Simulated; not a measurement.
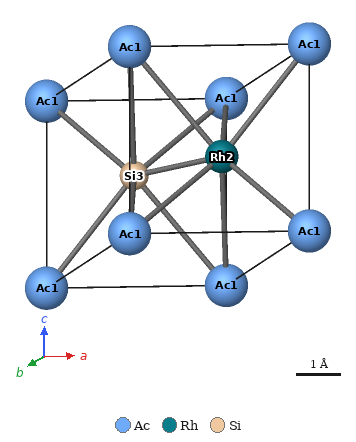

*The starting structure (ball-and-stick view of the cell of the calculation, seen at an oblique angle; atoms are numbered from 1 in the order of the input).*

**Geometry relaxation of AcRhSi**

The run: geometry relaxation of AcRhSi (P-6m2, 3 atoms in the cell). Method and program: DFT PBEsol, scalar-relativistic, plane waves, PAW, no spin polarisation.

The structure was built on a prototype by a generator; it need not be a known phase. It belongs to a series of runs on one base structure; here: volume 23.397 Å³/atom. Figures and captions count atoms from 1; the log counts them from 0 in places.

### The input
```yaml
crystal:
  lattice:
    - [4.1858466308, 0.0, 0.0]
    - [-2.0929233154, 3.6250495186, 0.0]
    - [0.0, 0.0, 4.6258329822]
  atoms:
    - { symbol: Ac, position: [0.0, 0.0, 0.0] }
    - { symbol: Rh, position: [0.6666666667, 0.3333333333, 0.5] }
    - { symbol: Si, position: [0.3333333333, 0.6666666667, 0.5] }
basis:
  ecutwfc: 600
  ecutrho_ratio: 5
kpoints:
  mp_grid: { grid: [6, 6, 4] }
hamiltonian:
  xc: pbesol
scf:
  occupations: { method: gaussian, width: 0.05 }
output:
  forces: true
  stress: true
  eigenvalues: true
relax:
  f_tol: 0.04
  max_steps: 40
  cell: { stress_tol: 0.4, fix: [volume] }
```

Machine: 4 threads of Arm Neoverse V1, 24 GiB of memory available, shared host.

Run as:
```bash
dft run input.yaml --threads 4 --pin off --max-ram 4096MiB --backend cpu --events-out ev --progress --plain --runs-dir out
```

### Log
```
Engine: dft, aarch64-unknown-linux-gnu
Pseudopotentials: kind: paw
Pseudopotential: Ac, paw, valence charge 21, recommended cutoff 590 eV (normal), Ac.paw
Pseudopotential: Rh, paw, valence charge 17, recommended cutoff 420 eV (normal), Rh.paw
Pseudopotential: Si, paw, valence charge 4, recommended cutoff 420 eV (normal), Si.paw
Functional definition: PBEsol
  exchange = pbesol_x
  correlation = pbesol_c
Crystal: 3 atoms, lattice volume = 70.192 Å³
Basis set: ecut = 600 eV, 2365 PW (Γ), exchange–correlation on 80×80×90 points (8 copies of the dense FFT grid, shifted against one another)
Bands: 26, of which v1, the nominal top of the filled ones, is band 21 counted from 1 (20 counted from 0)
Symmetry: 12 space group operations
Space group: P-6m2 (ITA 187), of the structure as read, at distance tolerance 4.1e-5 Å
k-points: 21 of 144 (time reversal used)
Non-local potential: Ac, projectors of the file, l = 0: 3, l = 1: 3, l = 2: 3, l = 3: 3
Non-local potential: Rh, projectors of the file, l = 0: 3, l = 1: 2, l = 2: 2, l = 3: 1
Non-local potential: Si, projectors of the file, l = 0: 2, l = 1: 2, l = 2: 2
PAW form: soft (Blöchl's): semilocal exchange-correlation on the pseudo side does not see the compensation charge
PAW frozen core: Ac, regenerated for the run's functional, and the local potential with it (the file was generated under x = pbe(κ = 0.804, μ = 0.2195149727645171), c = pbe(β = 0.06672455060314922))
PAW frozen core: Rh, regenerated for the run's functional, and the local potential with it (the file was generated under x = pbe(κ = 0.804, μ = 0.2195149727645171), c = pbe(β = 0.06672455060314922))
PAW frozen core: Si, regenerated for the run's functional, and the local potential with it (the file was generated under x = pbe(κ = 0.804, μ = 0.2195149727645171), c = pbe(β = 0.06672455060314922))
PAW one-centre angular grid: Ac, 590 points (default); XC on 64 Gauss nodes
PAW one-centre angular grid: Rh, 590 points (default); XC on 64 Gauss nodes
PAW one-centre angular grid: Si, 110 points (default); XC on 64 Gauss nodes
Initial density: superposition of atomic densities (chi_scale 0.1, normalization cell, long waves kept (reshape's long-wave potential 0.00 eV rms))
Initial wavefunctions: pseudopotential atomic-orbital guess
Functional: x = pbesol(κ = 0.804, μ = 0.12345679012345678), c = pbesol(β = 0.046)
SCF iter   1: F=—  HF=-22830.895579 eV  |F-HF|=—  |Δ(HF+E_count)|=         —  Δρ=2.72e-1  dr2=1.02e2  ethr=3.10e-3  ⟨swp⟩=11.9  Hψ=3487  notcnv=0
preconditioner: auto → Kerker (q_TF=auto, 2.504 Å⁻¹)  [metal: Δε(μ)=0.037 eV  Ē_g=8.382 eV  σ=0.050 eV  W_gap=0.39  n_scr=20 (ndim 8)  ℏωp=20.8 eV  f_vac=0.000  D(μ)=5.17/eV (n_scr^D=58)]
SCF iter   2: F=—  HF=-22822.276554 eV  |F-HF|=—  |Δ(HF+E_count)|=    8.62e0  Δρ=9.13e-2  dr2=1.12e1  ethr=3.10e-3  ⟨swp⟩=4.8  Hψ=1569  notcnv=0  defer=4
SCF iter   3: F=—  HF=-22821.128428 eV  |F-HF|=—  |Δ(HF+E_count)|=    1.15e0  Δρ=1.62e-2  dr2=3.16e-1  ethr=3.10e-3  ⟨swp⟩=4.0  Hψ=1349  notcnv=0  defer=13
SCF iter   4: F=—  HF=-22821.072469 eV  |F-HF|=—  |Δ(HF+E_count)|=   5.60e-2  Δρ=3.93e-3  dr2=6.99e-3  ethr=7.53e-4  ⟨swp⟩=4.9  Hψ=1171  notcnv=0  defer=14
SCF iter   5: F=—  HF=-22821.071424 eV  |F-HF|=—  |Δ(HF+E_count)|=   1.05e-3  Δρ=1.29e-3  dr2=2.34e-3  ethr=1.67e-5  ⟨swp⟩=2.1  Hψ=962  notcnv=0  defer=14
SCF iter   6: F=—  HF=-22821.070769 eV  |F-HF|=—  |Δ(HF+E_count)|=   6.55e-4  Δρ=4.07e-4  dr2=2.65e-4  ethr=5.56e-6  ⟨swp⟩=2.0  Hψ=751  notcnv=0  defer=14
SCF iter   7: F=—  HF=-22821.070698 eV  |F-HF|=—  |Δ(HF+E_count)|=   7.02e-5  Δρ=1.44e-4  dr2=2.86e-5  ethr=6.32e-7  ⟨swp⟩=2.0  Hψ=763  notcnv=0  defer=14
SCF iter   8: F=—  HF=-22821.070699 eV  |F-HF|=—  |Δ(HF+E_count)|=   8.56e-7  Δρ=5.73e-5  dr2=5.76e-6  ethr=6.82e-8  ⟨swp⟩=1.3  Hψ=550  notcnv=0  defer=14
SCF iter   9: F=—  HF=-22821.070698 eV  |F-HF|=—  |Δ(HF+E_count)|=   1.19e-6  Δρ=2.61e-5  dr2=1.49e-6  ethr=1.37e-8  ⟨swp⟩=1.6  Hψ=556  notcnv=0  defer=14
SCF iter  10: F=-22821.070698 eV  HF=-22821.070698 eV  |F-HF|=3.48e-9  |Δ(HF+E_count)|=   3.57e-7  Δρ=5.68e-6  dr2=1.19e-8  ethr=2.38e-10  ⟨swp⟩=11.1  Hψ=3715  notcnv=0
SCF 1 converged in 10 iterations: F = -22821.070698 eV  dr2 = 1.19e-8
  greatest PAW one-centre occupation: 1.000 electrons in one spin orbital (limit 2), on the Rh atom at site 1 (counted from 0), in its partial waves of l = 0
relax step   1: F+E_penalty+E_count = -22821.07069762 eV  Δ(F+E_penalty+E_count) = +0.000e0 eV  max|allowed force component| = 8.789e-17 eV/Å  Δτ_max = 0.0000 Å  P = -2.977 GPa  Ω = 70.192 Å³  fix = [volume]  reactions: volume -2.977 GPa  (10 SCF iters, dr2 threshold 1.00e-7 eV, accepted)
Initial density: handed on by an earlier stage of this run
Initial wavefunctions: those handed on with the density
iter 1 solved again at ethr=2.99e-7 eV; its pass at ethr=3.10e-3 eV (dr2=1.26e-4 eV) is discarded
SCF iter   1: F=—  HF=-22821.072284 eV  |F-HF|=—  |Δ(HF+E_count)|=         —  Δρ=4.81e-4  dr2=1.31e-4  ethr=2.99e-7  ⟨swp⟩=2.7  Hψ=3879  notcnv=0
preconditioner: auto → Resta (q_TF=auto, 2.504 Å⁻¹)  ε∞=6.6  [insulator: Δε(μ)=0.074 eV  Ē_g=8.763 eV  σ=0.050 eV  W_gap=0.70  n_scr=20 (ndim 8)  ℏωp=20.8 eV  f_vac=0.000  D(μ)=2.96/eV (n_scr^D=22)  ε∞_Penn≈6.6]
SCF iter   2: F=—  HF=-22821.072262 eV  |F-HF|=—  |Δ(HF+E_count)|=   2.17e-5  Δρ=2.62e-4  dr2=4.67e-5  ethr=2.99e-7  ⟨swp⟩=1.0  Hψ=546  notcnv=0
SCF iter   3: F=—  HF=-22821.072254 eV  |F-HF|=—  |Δ(HF+E_count)|=   7.90e-6  Δρ=4.32e-5  dr2=1.36e-6  ethr=1.11e-7  ⟨swp⟩=2.0  Hψ=732  notcnv=0
iter 4 did not close the SCF: its close was put off for the readings that it lacked (scf_convergence_deferred on its scf_iter line)
SCF iter   4: F=-22821.072254 eV  HF=-22821.072254 eV  |F-HF|=1.85e-8  |Δ(HF+E_count)|=   8.00e-9  Δρ=1.26e-5  dr2=9.90e-8  ethr=3.23e-9  ⟨swp⟩=2.6  Hψ=828  notcnv=0
iter 5 did not close the SCF: its close was put off for the readings that it lacked (scf_convergence_deferred on its scf_iter line)
SCF iter   5: F=-22821.072254 eV  HF=-22821.072254 eV  |F-HF|=3.27e-9  |Δ(HF+E_count)|=   2.08e-9  Δρ=3.21e-6  dr2=6.91e-9  ethr=2.36e-10  ⟨swp⟩=2.4  Hψ=802  notcnv=0
SCF iter   6: F=-22821.072254 eV  HF=-22821.072254 eV  |F-HF|=1.24e-10  |Δ(HF+E_count)|=  4.44e-10  Δρ=8.53e-7  dr2=3.38e-10  ethr=1.64e-11  ⟨swp⟩=2.4  Hψ=1712  notcnv=0
SCF 2 converged in 6 iterations: F = -22821.072254 eV  dr2 = 3.38e-10
relax step   2: F+E_penalty+E_count = -22821.07225403 eV  Δ(F+E_penalty+E_count) = -1.556e-3 eV  max|allowed force component| = 3.893e-17 eV/Å  Δτ_max = 0.0000 Å  P = -3.095 GPa  Ω = 70.192 Å³  energy of the carried Pulay correction = -6.303e-7 eV  fix = [volume]  reactions: volume -3.095 GPa  (6 SCF iters, dr2 threshold 3.00e-7 eV, accepted)
Initial wavefunctions: pseudopotential atomic-orbital guess (no wavefunctions were taken with the density)
iter 1 solved again at ethr=5.94e-8 eV; its pass at ethr=3.10e-3 eV (dr2=2.49e-5 eV) is discarded
SCF iter   1: F=—  HF=-22821.072249 eV  |F-HF|=—  |Δ(HF+E_count)|=         —  Δρ=4.13e-5  dr2=1.46e-8  ethr=5.94e-8  ⟨swp⟩=4.2  Hψ=5070  notcnv=0
preconditioner: auto → Resta (q_TF=auto, 2.504 Å⁻¹)  ε∞=6.6  [insulator: Δε(μ)=0.073 eV  Ē_g=8.763 eV  σ=0.050 eV  W_gap=0.69  n_scr=20 (ndim 8)  ℏωp=20.8 eV  f_vac=0.000  D(μ)=2.99/eV (n_scr^D=22)  ε∞_Penn≈6.6]
SCF iter   2: F=—  HF=-22821.072254 eV  |F-HF|=—  |Δ(HF+E_count)|=   5.33e-6  Δρ=2.08e-5  dr2=3.72e-9  ethr=3.48e-11  ⟨swp⟩=2.9  Hψ=1158  notcnv=0
iter 3 did not close the SCF: its close was put off for the readings that it lacked (scf_convergence_deferred on its scf_iter line)
SCF iter   3: F=-22821.072254 eV  HF=-22821.072254 eV  |F-HF|=2.18e-11  |Δ(HF+E_count)|=   3.84e-8  Δρ=4.36e-7  dr2=3.84e-11  ethr=8.85e-12  ⟨swp⟩=1.0  Hψ=546  notcnv=0
iter 4 did not close the SCF: its close was put off for the readings that it lacked (scf_convergence_deferred on its scf_iter line)
SCF iter   4: F=-22821.072254 eV  HF=-22821.072254 eV  |F-HF|=3.64e-12  |Δ(HF+E_count)|=  1.09e-11  Δρ=1.43e-7  dr2=5.65e-12  ethr=1.00e-12  ⟨swp⟩=1.0  Hψ=546  notcnv=0
iter 5 did not close the SCF: its close was put off for the readings that it lacked (scf_convergence_deferred on its scf_iter line)
SCF iter   5: F=-22821.072254 eV  HF=-22821.072254 eV  |F-HF|=0.00e0  |Δ(HF+E_count)|=  7.28e-12  Δρ=2.34e-8  dr2=3.86e-13  ethr=1.00e-12  ⟨swp⟩=1.0  Hψ=546  notcnv=0
iter 6 did not close the SCF: its close was put off for the readings that it lacked (scf_convergence_deferred on its scf_iter line)
SCF iter   6: F=-22821.072254 eV  HF=-22821.072254 eV  |F-HF|=1.46e-11  |Δ(HF+E_count)|=  1.09e-11  Δρ=6.72e-9  dr2=3.59e-14  ethr=1.00e-12  ⟨swp⟩=1.0  Hψ=546  notcnv=0
SCF iter   7: F=-22821.072254 eV  HF=-22821.072254 eV  |F-HF|=0.00e0  |Δ(HF+E_count)|=  7.28e-12  Δρ=4.15e-9  dr2=5.36e-15  ethr=1.00e-12  ⟨swp⟩=2.5  Hψ=1431  notcnv=0
SCF 3 converged in 7 iterations: F = -22821.072254 eV  dr2 = 5.36e-15
relax step   3: F+E_penalty+E_count = -22821.07225423 eV  Δ(F+E_penalty+E_count) = -2.000e-7 eV  max|allowed force component| = 2.853e-17 eV/Å  Δτ_max = 0.0000 Å  P = -3.095 GPa  Ω = 70.192 Å³  fix = [volume]  reactions: volume -3.095 GPa  stress off target by 1.68e-1 GPa on what of the cell is left free  SCF on the basis re-selected at this cell (its energy is not comparable with the rows above)  (7 SCF iters)
```

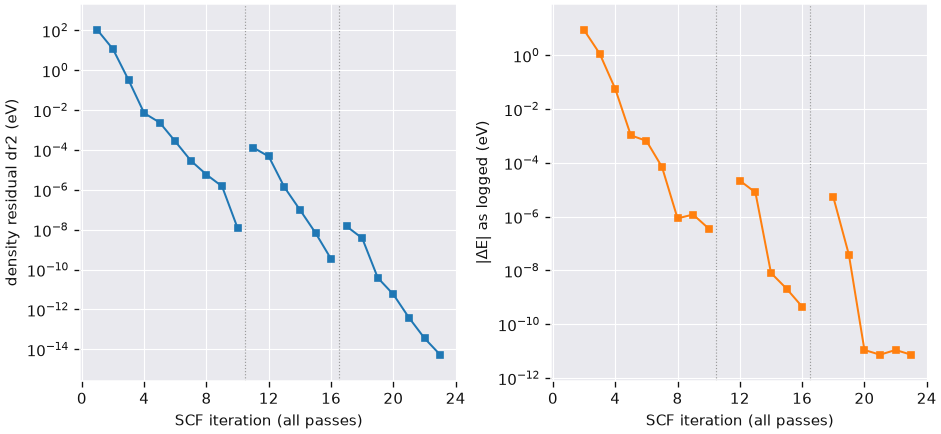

*Convergence of the self-consistent field: density residual dr2 and size of the energy change against the SCF iteration. The dotted lines part the SCF passes of the relaxation: geometry steps, rejected trials and re-solves on a re-selected basis.*

The passes take 10, 6 and 7 iterations.

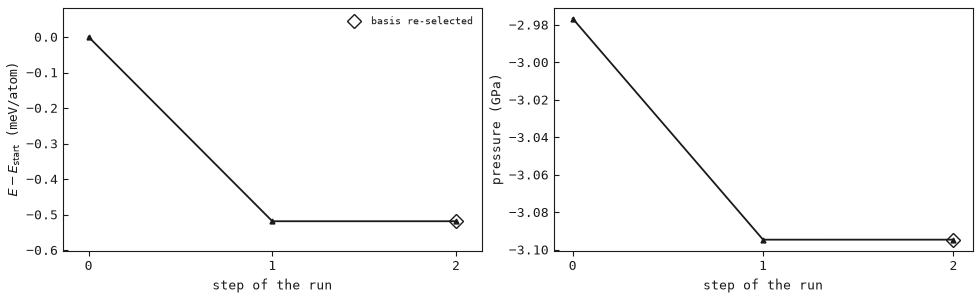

*Progress of the relaxation, step by step (the first geometry is step 0 here and step 1 in the log).*

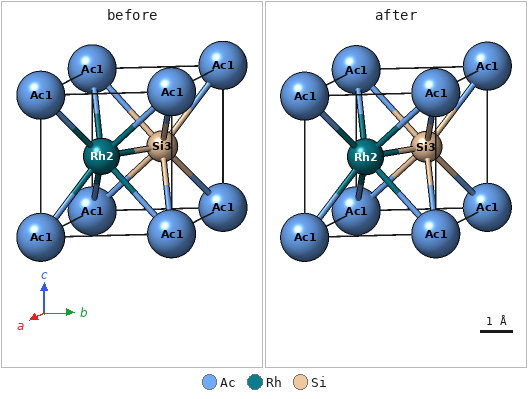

*Before (left) and after (right) the relaxation, at one scale (ball-and-stick view of the cell of the calculation, seen slightly off an axis).*

The energy falls by 0.5 meV per atom in 1 geometry step. All forces vanish by symmetry, so only the cell relaxes. Pressure: −2.98 GPa at the start and −3.09 GPa at the end. No atom moves by more than 0.005 Å relative to the cell. The drawn cell changes at constant volume: a = b 4.186 → 4.198 Å (+0.3 %), c 4.626 → 4.599 Å (−0.6 %). Among the contacts that change: Rh2–Si3 2.417 → 2.424 Å, Ac1–Rh2 3.345 → 3.341 Å, Ac1–Si3 3.345 → 3.341 Å. The space group stays P-6m2 (No. 187). A last SCF at the same geometry on a re-selected plane-wave basis shifts the energy by next to nothing (0.0 meV per atom). (Atoms are counted from 1 in the order of the input.)

```
basis re-selected at this cell: Δ(F+E_penalty+E_count) = -2.000e-7 eV, ΔP = +0.000 GPa vs the last step (what re-selecting the basis moved, of the pressure what is left beyond the Pulay correction that the steps carried, after the strain that the cell walked since its last selection, with what the two solves' SCF thresholds leave and, on support functions, any second-order correction that the steps lacked; it is no measure of the basis error at this ecutwfc). This SCF's stress stands 1.68e-1 GPa from its target on what of the cell is left free (relax.cell.stress_tol is 4.00e-1 GPa) and its largest allowed force component is 2.85e-17 eV/Å (relax.f_tol is 4.00e-2 eV/Å): within both
SCF converged after 7 iterations
Free energy (F): -22821.072254 eV
Harris-Foulkes:  -22821.072254 eV  (|F-HF|=0.00e0)
Internal energy: -22821.068512 eV  (E = F + TS)
E sigma→0 (E₀):  -22821.070383 eV
Entropy (-TS):   -0.003742 eV (-1.247 meV/atom)
Fermi energy:    14.172117 eV
--- Per-component energies (eV) ---
  E_band       = -782.959736
  E_kinetic    = 1012.967039
  E_local      = -5558.247208  (includes V_loc(G=0)·N_el)
  E_nonlocal   = 1017.861457
  E_hartree    = 2003.546719
  E_xc         = -889.822543
  E_vxc        = -549.569610  (∫ρ·V_xc dr)
  E_paw        = -15502.642531  (= ΣΔE_a)
  E_vpaw       = -713.065542  (= ΣTr[D̂ρ^β])
  E_aug_tail   = 0.000686  (compensation charges beyond the density's cutoff)
  E_ewald      = -4905.277702
  E_core_change = 0.545569  (= ΣΔE_core)
  E_smearing   = -0.003742  (= −TS)
  E_closure    = 0.000000  (closes the sum)
  Σ components = -22821.072254   (vs F -22821.072254, Δ=0.00e0)
--- Forces (eV/Å), atoms counted from 1 ---
  atom   1  Ac     0.00000000     0.00000000     0.00000000
  atom   2  Rh     0.00000000     0.00000000     0.00000000
  atom   3  Si     0.00000000     0.00000000     0.00000000
  max |Σ_I F_I| component: 2.10e-16 eV/Å
--- Stress (GPa, compression-positive) ---
       -3.010661      -0.000000       0.000000
        0.000000      -3.010661      -0.000000
        0.000000      -0.000000      -3.262564
  P = ⅓ Tr σ = -3.0946 GPa (-30.946 kbar)
--- Band table (eV; the first three rows and the last of 21) ---
  k-point 0: bands = ["-63.8516", "-59.8177", "-59.8177", "-59.7715", "-59.7715", "-59.7665", "-31.8445", "-31.8445", "-31.7103", "-20.7052", "-0.4566", "-0.2323", "-0.2323", "5.2196", "10.4121", "10.4121", "10.8307", "11.9957", "11.9957", "13.8670", "14.7873", "15.1868", "15.1868", "17.0837", "17.9705", "17.9705"]
  k-point 1: bands = ["-63.8516", "-59.8177", "-59.8177", "-59.7715", "-59.7715", "-59.7665", "-31.8444", "-31.8444", "-31.7107", "-20.7014", "-0.6939", "-0.2204", "-0.2204", "5.8767", "10.3058", "10.3058", "10.7063", "11.9279", "11.9279", "12.8300", "15.5376", "15.5376", "15.7025", "16.9228", "17.7769", "17.7769"]
  k-point 2: bands = ["-63.8516", "-59.8177", "-59.8177", "-59.7715", "-59.7715", "-59.7665", "-31.8444", "-31.8444", "-31.7110", "-20.6976", "-0.9040", "-0.2084", "-0.2084", "6.6705", "10.1407", "10.2184", "10.2184", "11.8162", "11.8162", "12.5211", "16.3918", "16.6249", "16.6249", "16.8879", "16.8879", "17.6880"]
  k-point 20: bands = ["-63.8515", "-59.8176", "-59.8176", "-59.7715", "-59.7715", "-59.7665", "-31.8472", "-31.8466", "-31.7104", "-20.6609", "-0.7666", "-0.6985", "-0.5684", "6.6245", "10.1513", "11.3622", "11.5982", "11.6899", "12.3155", "12.7360", "13.2286", "13.9294", "14.9838", "18.0374", "18.9015", "19.3174"]
--- Relaxed structure (2 steps of the walk, 2 accepted, 1 SCFs on fresh bases) ---
  F+E_penalty+E_count = -22821.07225423 eV   max|allowed force component| = 2.853e-17 eV/Å   (the final SCF, on the basis selected at the relaxed cell)
  cell:  # Å, volume = 70.1919 Å³
    - [4.198059921642783, -1.0423017273213378e-33, -1.3028771591516722e-34]
    - [-2.0990299608213916, 3.63562653875196, -1.951453549405033e-19]
    - [-1.4398263161930988e-34, -2.4901999671255675e-19, 4.598956537984717]
  atoms:
    - { symbol: Ac, position: [2.551070569367698e-34, 7.5560357211386864e-34, -1.1210883814057023e-34] }
    - { symbol: Rh, position: [0.6666666666666666, 0.33333333333333326, 0.4999999999999999] }
    - { symbol: Si, position: [0.33333333333333326, 0.6666666666666665, 0.4999999999999999] }
```

### Trajectory as extended XYZ (Å, eV, eV/Å), 3 frames, from step=1 to step=3
```
3
Lattice="4.1858 0.0000 0.0000 -2.0929 3.6250 0.0000 0.0000 0.0000 4.6258" Properties=species:S:1:pos:R:3:forces:R:3 step=1 energy=-22821.07070 pressure_GPa=-2.98
Ac    0.0000    0.0000    0.0000    0.0000   0.0000   0.0000
Rh    2.0929    1.2084    2.3129    0.0000   0.0000   0.0000
Si    0.0000    2.4167    2.3129    0.0000   0.0000   0.0000
3
Lattice="4.1981 0.0000 0.0000 -2.0990 3.6356 0.0000 0.0000 0.0000 4.5990" Properties=species:S:1:pos:R:3:forces:R:3 step=2 energy=-22821.07225 pressure_GPa=-3.09
Ac    0.0000    0.0000    0.0000    0.0000   0.0000   0.0000
Rh    2.0990    1.2119    2.2995    0.0000   0.0000   0.0000
Si    0.0000    2.4238    2.2995    0.0000   0.0000   0.0000
3
Lattice="4.1981 0.0000 0.0000 -2.0990 3.6356 0.0000 0.0000 0.0000 4.5990" Properties=species:S:1:pos:R:3:forces:R:3 step=3 energy=-22821.07225 pressure_GPa=-3.09
Ac    0.0000    0.0000    0.0000    0.0000   0.0000   0.0000
Rh    2.0990    1.2119    2.2995    0.0000   0.0000   0.0000
Si    0.0000    2.4238    2.2995    0.0000   0.0000   0.0000
```

### Summary

| quantity | value |
| --- | --- |
| outcome | converged |
| space group (tolerance 0.01 Å) | P-6m2 (187) |
| electrons treated | 42 |
| free energy | −22821.0723 eV |
| Fermi energy | 14.172 eV |
| gap on the k-point mesh | none (metallic) |
| pressure | −3.09 GPa |
| final volume | 70.19 Å³ |
| largest force (length of the vector) at the end | under 0.001 eV/Å |
| final cell | a = 4.198 Å, b = 4.198 Å, c = 4.599 Å, α = 90.00°, β = 90.00°, γ = 120.00° |
| wall time | 7.5 s (CPU time 28 s) |
| peak memory | 0.54 GiB |

### Notes

Spin–orbit coupling is left out, which matters for Ac.
